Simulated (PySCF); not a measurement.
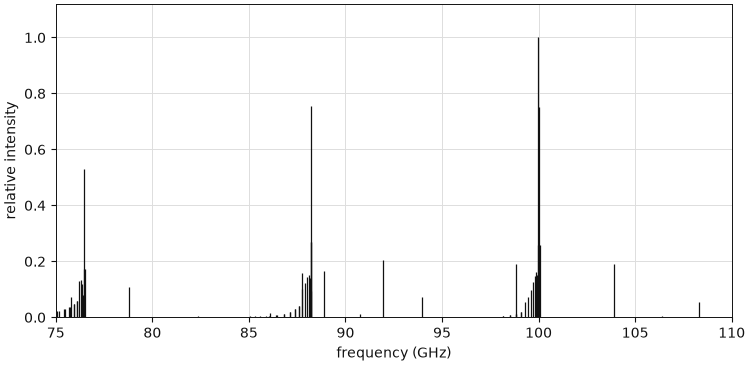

Simulated rotational absorption lines between 75 and 110 GHz at 40 K: rigid rotor with the equilibrium constants and dipole of one optimised conformer (PBE0-D3(BJ)/def2-SVP, PySCF), commonest isotopes; no centrifugal distortion, hyperfine structure, internal rotation or nuclear-spin weights; lines within 1 MHz of each other are summed.

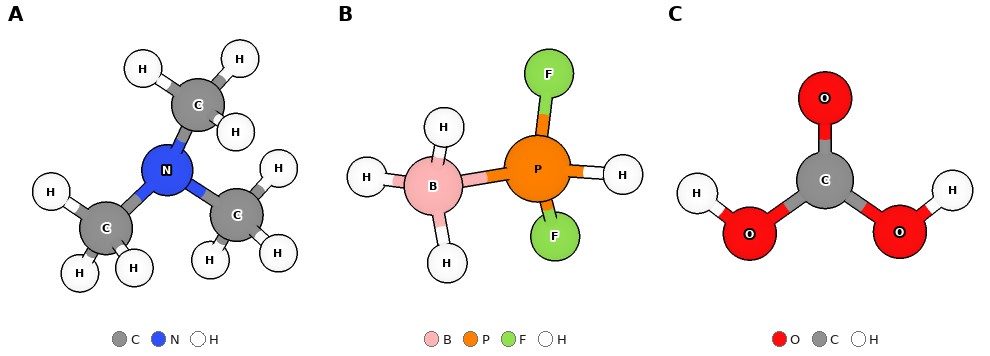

Which molecule gives this spectrum? Choose among the lettered structures.

Answer. Structure C, CH₂O₃, SMILES O=C(O)O. Rotational constants A, B, C = 12.16, 11.40, 5.882 GHz, |μa|, |μb|, |μc| = 0.00, 0.16, 0.01 D.

Known limits of this run: coarse grid, loose stop and no frequency check, small forces are noise and the end may be a saddle.

Run times: 3 timed runs behind this (PBE0-D3(BJ)/def2-SVP geometry optimisation; inputs of 6 to 13 atoms) took 8.3 to 26 s of wall time each, on one thread of Arm Neoverse V1. The hosts were shared with other jobs.
